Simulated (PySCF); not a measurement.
# CCSD(T)/STO-3G run of C2H− (SMILES [C-]#C)

What is the energy change on altering one bond length of C2H− at CCSD(T)/STO-3G? The job is set up through a Python script.

The calculation is run with PySCF 2.14.0.

12 further runs of the same task are left out: 1 that didn't finish, 11 set aside as unsound or not needed.

## Step 1: The molecule

The species is C2H− (3 atoms), meant as a singlet with charge -1. SMILES: `[C-]#C`. The shape is that of a PBE0-D4/def2-TZVPD optimisation.

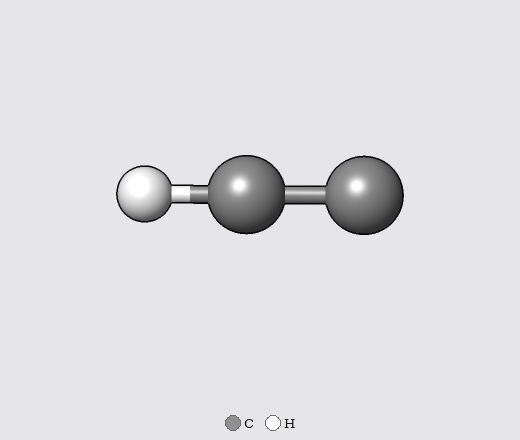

The structure, seen from a chosen angle (carbon grey, hydrogen white).

## Step 2: A single-point energy at CCSD(T)/STO-3G

The input, run.py:

```python
from pyscf import gto, cc

mol = gto.Mole()
mol.atom = '''
C      0.629700     0.896400     0.445600
C     -0.029800    -0.042400    -0.020900
H     -0.599900    -0.854000    -0.424700
'''
mol.max_memory = 1860
mol.charge = -1
mol.basis = 'sto-3g'
mol.verbose = 3
mol.build()

calc0 = mol.RHF()
calc0.conv_tol = 1e-10
calc0.kernel()
if not calc0.converged:
    calc0 = calc0.newton().run(calc0.mo_coeff, calc0.mo_occ)

mycc = cc.CCSD(calc0, frozen=2)
mycc.kernel()
e_t = mycc.ccsd_t()
e_tot = mycc.e_tot + e_t
print('E(%s) = %.9f' % ('CCSD(T)', e_tot))
```

On the command line:

```console
OMP_NUM_THREADS=1 python run.py
```

What it wrote:

```text
converged SCF energy = -75.0605826023352
E(CCSD) = -75.21090138905397  E_corr = -0.1503187867188157
CCSD(T) correction = -0.00266935215498703
E(CCSD(T)) = -75.213570741
```

Run time: 1.1 s. Hardware: 1 thread of AMD EPYC 7R43 (Zen 3), shared host; peak memory 0.12 GiB.

## Step 3: The distorted shape, same level

The input, run.py:

```python
from pyscf import gto, scf, cc

mol = gto.M(
    atom=[
    ('C', (0.914747, 1.302196, 0.647498)),
    ('C', (0.255247, 0.363396, 0.180998)),
    ('H', (-0.599900, -0.854000, -0.424700)),
],
    basis='sto-3g',
    charge=-1,
    verbose=4,
    max_memory=1860,
)

hf = scf.RHF(mol)
hf.conv_tol = 1e-10
hf.kernel()
if not hf.converged:
    hf = hf.newton().run(hf.mo_coeff, hf.mo_occ)

mycc = cc.CCSD(hf, frozen=2)
mycc.kernel()
e_t = mycc.ccsd_t()
energy = mycc.e_tot + e_t
print(f'total energy: {energy:.8f} hartree')
```

On the command line:

```console
OMP_NUM_THREADS=1 python run.py
```

What it wrote:

```text
PySCF version 2.14.0

[INPUT] num. atoms = 3
[INPUT] num. electrons = 14
[INPUT] charge = -1
[INPUT] spin (= nelec alpha-beta = 2S) = 0
[INPUT] symmetry False subgroup None
[INPUT] Mole.unit = angstrom
[INPUT] Symbol           X                Y                Z      unit          X                Y                Z       unit  Magmom
[INPUT]  1 C      0.914747000000   1.302196000000   0.647498000000 AA    1.728621303268   2.460793800504   1.223593886204 Bohr   0.0
[INPUT]  2 C      0.255247000000   0.363396000000   0.180998000000 AA    0.482346924117   0.686718914762   0.342036649094 Bohr   0.0
[INPUT]  3 H     -0.599900000000  -0.854000000000  -0.424700000000 AA   -1.133646702127  -1.613826110379  -0.802566685103 Bohr   0.0

nuclear repulsion = 18.4744088635108
number of shells = 7
number of NR pGTOs = 33
number of NR cGTOs = 11
basis = sto-3g
ecp = {}

******** <class 'pyscf.scf.hf.RHF'> ********
method = RHF
initial guess = minao
damping factor = 0
level_shift factor = 0
DIIS = <class 'pyscf.scf.diis.CDIIS'>
diis_start_cycle = 1
diis_space = 8
diis_damp = 0
SCF conv_tol = 1e-10
SCF conv_tol_grad = None
SCF max_cycles = 50
direct_scf = True
direct_scf_tol = 1e-13
Set gradient conv threshold to 1e-05
Initial guess from minao.
init E= -74.9808795777734
  HOMO = -0.189393591711043  LUMO = 0.154734507738168  gap/eV = 9.36420
cycle= 1 E= -74.8848810089332  delta_E= 0.096  |g|= 0.322  |ddm|= 2.42
  HOMO = 0.122562272559257  LUMO = 0.54961098035109  gap/eV = 11.62059
cycle= 2 E= -74.9267924894812  delta_E= -0.0419  |g|= 0.206  |ddm|= 0.682
  HOMO = 0.0677646420628894  LUMO = 0.599981797562329  gap/eV = 14.48237
cycle= 3 E= -74.9399567197862  delta_E= -0.0132  |g|= 0.0774  |ddm|= 0.345
  HOMO = 0.0397526028229539  LUMO = 0.600802295403005  gap/eV = 15.26694
cycle= 4 E= -74.9425795501752  delta_E= -0.00262  |g|= 0.0199  |ddm|= 0.105
  HOMO = 0.0453225289711662  LUMO = 0.604094411992864  gap/eV = 15.20496
cycle= 5 E= -74.9431256836403  delta_E= -0.000546  |g|= 0.00508  |ddm|= 0.11
  HOMO = 0.0460908272838843  LUMO = 0.603655142914349  gap/eV = 15.17210
cycle= 6 E= -74.9431366000416  delta_E= -1.09e-05  |g|= 0.000496  |ddm|= 0.017
  HOMO = 0.046059196768551  LUMO = 0.603929633540787  gap/eV = 15.18043
cycle= 7 E= -74.9431367138052  delta_E= -1.14e-07  |g|= 3.25e-05  |ddm|= 0.000845
  HOMO = 0.046061101117459  LUMO = 0.603918981674305  gap/eV = 15.18009
cycle= 8 E= -74.9431367142623  delta_E= -4.57e-10  |g|= 3.31e-06  |ddm|= 9.78e-05
  HOMO = 0.046060511258765  LUMO = 0.603923080641801  gap/eV = 15.18021
cycle= 9 E= -74.9431367142705  delta_E= -8.19e-12  |g|= 3e-07  |ddm|= 1.27e-05
  HOMO = 0.0460605614939358  LUMO = 0.603922965591924  gap/eV = 15.18021
Extra cycle  E= -74.9431367142705  delta_E= -7.11e-14  |g|= 2.09e-07  |ddm|= 6.18e-07
converged SCF energy = -74.9431367142705

******** <class 'pyscf.cc.ccsd.CCSD'> ********
CC2 = 0
CCSD nocc = 5, nmo = 9
frozen orbitals 2
max_cycle = 50
direct = 0
conv_tol = 1e-07
conv_tol_normt = 1e-05
diis_space = 6
diis_start_cycle = 0
diis_start_energy_diff = 1e+09
Init t2, MP2 energy = -75.1096966995176  E_corr(MP2) -0.166559985247062
Init E_corr(CCSD) = -0.166559985247081
cycle = 1  E_corr(CCSD) = -0.168851811909662  dE = -0.00229182666  norm(t1,t2) = 0.0703737
cycle = 2  E_corr(CCSD) = -0.179626873449639  dE = -0.0107750615  norm(t1,t2) = 0.0338826
cycle = 3  E_corr(CCSD) = -0.183694182740256  dE = -0.00406730929  norm(t1,t2) = 0.0178201
cycle = 4  E_corr(CCSD) = -0.187024230550346  dE = -0.00333004781  norm(t1,t2) = 0.0089651
cycle = 5  E_corr(CCSD) = -0.18745683963169  dE = -0.000432609081  norm(t1,t2) = 0.00362685
cycle = 6  E_corr(CCSD) = -0.187336876771278  dE = 0.00011996286  norm(t1,t2) = 0.00124286
cycle = 7  E_corr(CCSD) = -0.187327048300272  dE = 9.82847101e-06  norm(t1,t2) = 0.000579646
cycle = 8  E_corr(CCSD) = -0.187302633487836  dE = 2.44148124e-05  norm(t1,t2) = 0.000134441
cycle = 9  E_corr(CCSD) = -0.187295615426815  dE = 7.01806102e-06  norm(t1,t2) = 5.20647e-05
cycle = 10  E_corr(CCSD) = -0.187297397856067  dE = -1.78242925e-06  norm(t1,t2) = 1.10595e-05
cycle = 11  E_corr(CCSD) = -0.187296659788894  dE = 7.38067173e-07  norm(t1,t2) = 3.7827e-06
cycle = 12  E_corr(CCSD) = -0.187296579915225  dE = 7.98736687e-08  norm(t1,t2) = 1.6861e-06
CCSD converged
E(CCSD) = -75.13043329418575  E_corr = -0.1872965799152254
CCSD(T) correction = -0.00462177514901832
total energy: -75.13505507 hartree
```

It took 1.2 s on 1 thread of AMD EPYC 7R43 (Zen 3), shared host; peak memory 0.098 GiB.

## Step 4: What came out

At CCSD(T)/STO-3G, 2 core orbitals frozen:

```
                                                              quantity         value
                                             first shape: total energy  -75.21357 Eh
                      first shape: HOMO energy (Hartree–Fock orbitals)       1.96 eV
                      first shape: LUMO energy (Hartree–Fock orbitals)      22.09 eV
    first shape: HOMO–LUMO gap (to an unbound level, set by the basis)      20.14 eV
              first shape: correlation energy (2 core orbitals frozen)    -153.0 mEh
                                           first shape: (T) correction     -2.67 mEh
                                            first shape: T1 diagnostic         0.013
                                         distorted shape: total energy  -75.13506 Eh
                  distorted shape: HOMO energy (Hartree–Fock orbitals)       1.25 eV
                  distorted shape: LUMO energy (Hartree–Fock orbitals)      16.43 eV
distorted shape: HOMO–LUMO gap (to an unbound level, set by the basis)      15.18 eV
          distorted shape: correlation energy (2 core orbitals frozen)    -191.9 mEh
                                       distorted shape: (T) correction     -4.62 mEh
                                        distorted shape: T1 diagnostic         0.026
     energy change with the C2–H3 bond stretched from 1.071 to 1.606 Å      2.137 eV
```

In words: With the C2–H3 bond stretched from 1.071 to 1.606 Å the energy rises by 2.14 eV (206 kJ/mol). The first shape isn't relaxed at this level, so the change isn't measured from a minimum. The minimal basis adds a large error of its own. The triples (first shape) make up 1.7 % of the correlation energy. The HOMO (first shape) lies at positive energy, 1.96 eV: the electron is unbound at this level or held by a compact basis; values depend on the basis. The T1 diagnostic (distorted shape) of 0.026 is above the customary mark for such species, so a single reference may not serve. Mulliken charges (distorted shape) of the mean-field density run from -0.42 on C1 to -0.18 on H3. The triples (distorted shape) make up 2.4 % of the correlation energy.
